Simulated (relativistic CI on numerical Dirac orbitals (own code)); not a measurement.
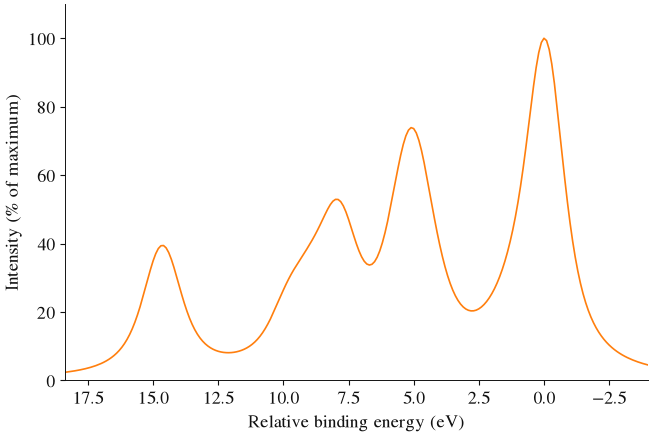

3s photoemission of nominal Co²⁺ (d⁷) with Δ = 0.7, U_dd = 6.2, U_pd = 7.5, 10Dq = −0.25 (ligand 0), V(eg) = 0.72, V(t2g) = −1.23 eV, final-state hopping scaled by 1. Charge-transfer multiplet model of a cubic metal–ligand cluster, up to 2 ligand holes (L), atomic integrals computed for Dirac–Coulomb–Breit ions and scaled by 0.7, 300 K, Voigt broadening (Lorentzian 1.4 eV, Gaussian 0.8 eV). Energies are counted from the highest peak in the lower part of the range.

**Describe the spectrum and the ground state.**

The main maxima lie at 0.0 eV (100), 5.1 eV (74), 8.0 eV (53) and 14.6 eV (39), heights in % of the largest. The ground state is 66 % d⁷, 33 % d⁸L and 2 % d⁹L², with 7.36 d electrons and S = 1.50.

Limits of the model: exchange splitting of an s hole is too large without intra-shell correlation.
